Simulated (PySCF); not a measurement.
# C4H9PSSi: NMR shielding calculation

The run: NMR shielding calculation of C4H9PSSi. Method and program: GIAO PBE0/pcSseg-1 NMR shielding, non-relativistic, gas phase (PySCF 2.14.0).

The geometry comes from this level: GFN2-xTB. Figures and captions count atoms from 1; the log counts them from 0 in places.

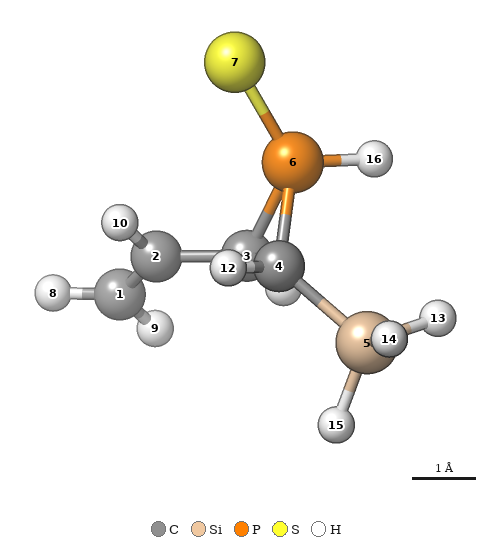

Fig. 1: The structure (ball-and-stick view, seen at a tilt; atoms are numbered from 1 in the order of the input). Bond lengths as drawn: C–C 1.32 to 1.56 Å, C–H 1.08 to 1.09 Å, C–P 1.81 to 1.84 Å, C–Si 1.89 Å, H–P 1.39 Å, H–Si 1.46 to 1.47 Å and P–S 1.93 Å.

Input
```
{"job": {"kind": "nmr", "xc": "PBE0", "basis": "pcSseg-1", "pop": true}, "charge": 0, "multiplicity": 1}
C      2.527708     0.053219    -1.027121
C      1.652440     0.453245    -0.118234
C      0.460621    -0.307238     0.267712
C     -0.864389     0.474140     0.505585
Si    -2.441125    -0.210109    -0.281995
P     -0.105647    -0.188192     2.010562
S      0.708283     0.837326     3.433866
H      3.395031     0.639130    -1.275129
H      2.407658    -0.876982    -1.558500
H      1.788564     1.392477     0.405725
H      0.350685    -1.267322    -0.227305
H     -0.729377     1.551631     0.432775
H     -2.628581    -1.585481     0.187947
H     -3.556681     0.638639     0.125505
H     -2.229907    -0.198310    -1.728849
H     -0.742884    -1.397229     2.272238
```

The first line tells a small driver script what to run in PySCF; the rest is the geometry in Å.

Run on 1 CPU thread, shared host.

Run as:
```bash
OMP_NUM_THREADS=1 python <driver script> task.json out
```

What the program printed
```
coarse grid: 14800 points
cycle   1  E = -1186.0757198845  dE =  9.297e-01  |g| = 4.573e-01  |ddm| = 3.849e+00
cycle   2  E = -1186.0154152780  dE =  6.030e-02  |g| = 6.452e-01  |ddm| = 1.717e+00
cycle   3  E = -1186.1340096264  dE = -1.186e-01  |g| = 1.151e-01  |ddm| = 1.210e+00
cycle   4  E = -1186.1373440589  dE = -3.334e-03  |g| = 4.501e-02  |ddm| = 2.191e-01
cycle   5  E = -1186.1378549232  dE = -5.109e-04  |g| = 1.607e-02  |ddm| = 6.814e-02
cycle   6  E = -1186.1379242083  dE = -6.929e-05  |g| = 3.225e-03  |ddm| = 1.965e-02
cycle   7  E = -1186.1379263378  dE = -2.130e-06  |g| = 1.338e-03  |ddm| = 4.144e-03
final grid: 128784 points
cycle   8  E = -1186.1827916372  dE = -2.639e-05  |g| = 9.143e-03  |ddm| = 3.518e-02
cycle   9  E = -1186.1827623774  dE =  2.926e-05  |g| = 1.347e-02  |ddm| = 2.795e-02
cycle  10  E = -1186.1828138527  dE = -5.148e-05  |g| = 1.641e-03  |ddm| = 1.906e-02
cycle  11  E = -1186.1828145960  dE = -7.434e-07  |g| = 3.527e-04  |ddm| = 2.497e-03
cycle  12  E = -1186.1828146253  dE = -2.925e-08  |g| = 1.290e-04  |ddm| = 4.837e-04
cycle  13  E = -1186.1828146292  dE = -3.948e-09  |g| = 3.249e-05  |ddm| = 1.351e-04
cycle  14  E = -1186.1828146295  dE = -2.606e-10  |g| = 1.172e-05  |ddm| = 4.854e-05
```

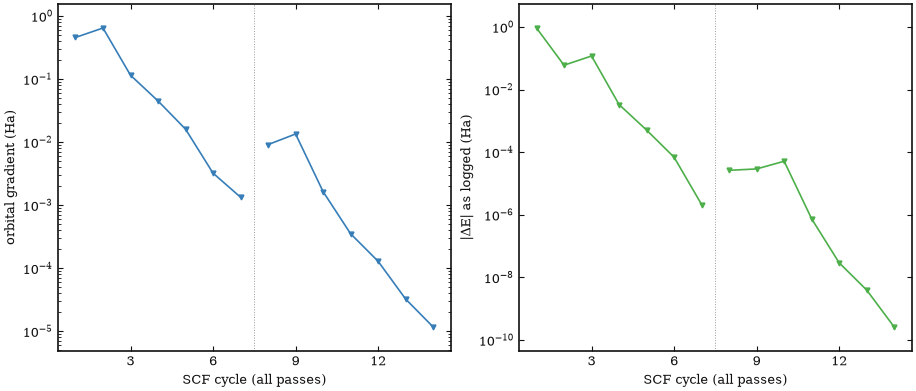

Fig. 2: Convergence of the self-consistent field: orbital gradient and size of the energy change against the SCF cycle. The dotted line marks the change from a coarse to the final integration grid. The first 7 cycles use a coarse grid, the final grid takes over at cycle 8, and the field converges after 14 cycles in all.

```
converged SCF energy = -1186.1828146295

GIAO shielding tensors (ppm)
atom      isotropic    diamagn.    paramagn.     s11        s22        s33       span
  0 C       62.986     253.903    -190.917    -52.562     80.541    160.980    213.542
  1 C       44.329     253.473    -209.144    -76.354     53.411    155.931    232.285
  2 C      152.461     255.833    -103.371    118.472    146.588    192.323     73.850
  3 C      171.570     262.178     -90.608    139.433    177.656    197.620     58.187
  4 Si     417.346     880.131    -462.785    391.810    399.232    460.995     69.185
  5 P      423.118     965.477    -542.359    271.410    295.312    702.633    431.222
  6 S      855.883    1057.049    -201.166    651.467    802.030   1114.152    462.685
  7 H       26.073      28.641      -2.568     22.643     24.941     30.635      7.992
  8 H       26.070      31.867      -5.798     21.983     25.280     30.945      8.962
  9 H       25.676      31.682      -6.006     22.183     23.966     30.880      8.697
 10 H       30.064      35.187      -5.124     24.567     29.223     36.402     11.835
 11 H       31.162      33.983      -2.821     25.693     29.796     37.998     12.306
 12 H       28.301      29.558      -1.256     24.476     27.121     33.308      8.832
 13 H       27.372      28.323      -0.950     23.491     25.211     33.415      9.924
 14 H       27.644      29.407      -1.762     23.649     25.900     33.384      9.734
 15 H       25.954      29.781      -3.827     18.227     23.926     35.711     17.484
```

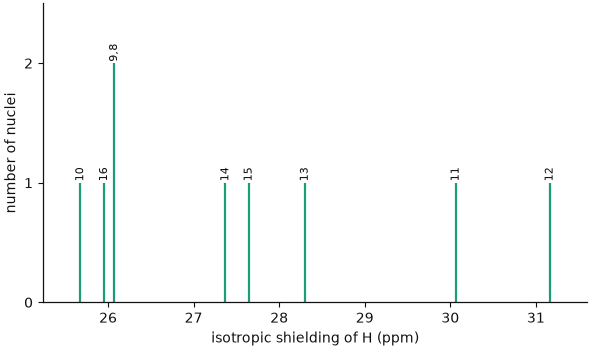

Fig. 3: Isotropic shieldings of the hydrogen nuclei in this fixed geometry, labelled by atom number; shielding grows to the right, so chemical shift grows to the left. The least shielded is H10 (25.7 ppm), the most shielded H12 (31.2 ppm).

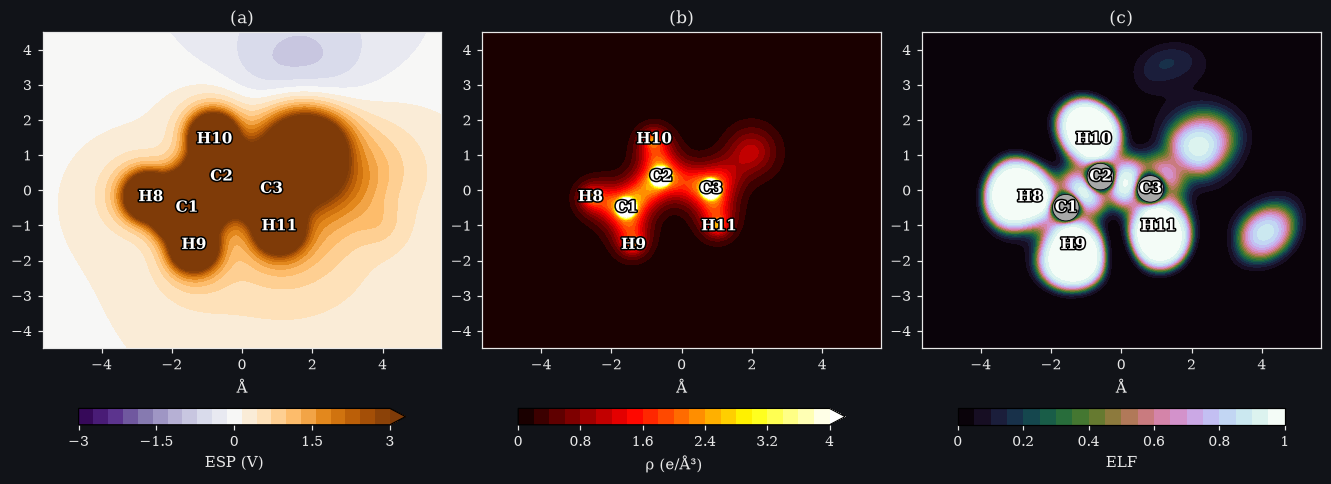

Fig. 4: (a) molecular electrostatic potential; (b) electron density; (c) electron localisation function on the plane of atoms C2, C3 and H11. Grey discs, where drawn, cover atomic cores. C–C (1.32 Å): ρ at the midpoint is about 2.3 e/Å³; the ELF peaks at about 0.90 between the atoms (a multiple bond by its length, whose ELF region spreads away from the axis). C–H (1.08 Å): ρ at the midpoint is about 2 e/Å³; the ELF climbs to about 1 towards the hydrogen, as it does in any bond to H; a covalent bond by its length. C–C (1.47 Å): ρ is about 1.8 e/Å³ halfway; the ELF peaks at about 0.95 between the atoms (a covalent bond).

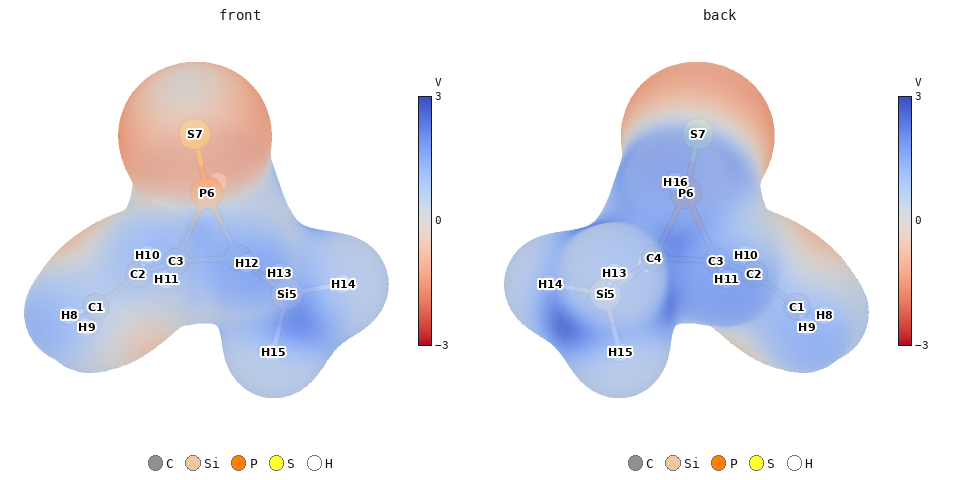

Fig. 5: The electrostatic potential painted on the density surface at 0.004 e/bohr³, seen at a tilt and from behind; red is negative and blue positive. Its dipole moment is 3.94 D.

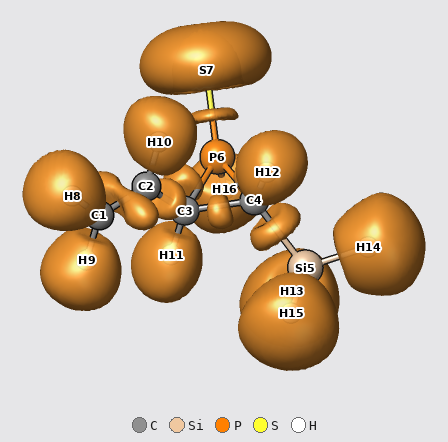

Fig. 6: Isosurface of the electron localisation function at 0.8 (orange), seen at an oblique angle. Core shells and regions of very low density are left out. Values along the shortest contacts: C–C (1.32 Å): the ELF peaks at about 0.90 between the atoms (a double or triple bond). C–P (1.81 Å): the ELF peaks at about 0.85 between the atoms, which marks a covalent bond.

Results in brief

| quantity | value |
| --- | --- |
| outcome | converged |
| total energy | −1186.182815 hartree |
| HOMO | −6.46 eV |
| LUMO | −0.45 eV |
| dipole moment | 3.94 D |
| isotropic shielding, C | 44.3 to 171.6 ppm |
| isotropic shielding, Si | 417.3 ppm |
| isotropic shielding, P | 423.1 ppm |
| isotropic shielding, S | 855.9 ppm |
| isotropic shielding, H | 25.7 to 31.2 ppm |
| wall time | 31 s |
| peak memory | 0.93 GiB |

Notes

Settings chosen away from the usual ones: PBE0/pcSseg-1.

Hardware: one thread of Arm Neoverse V2. The machine was shared with other jobs.
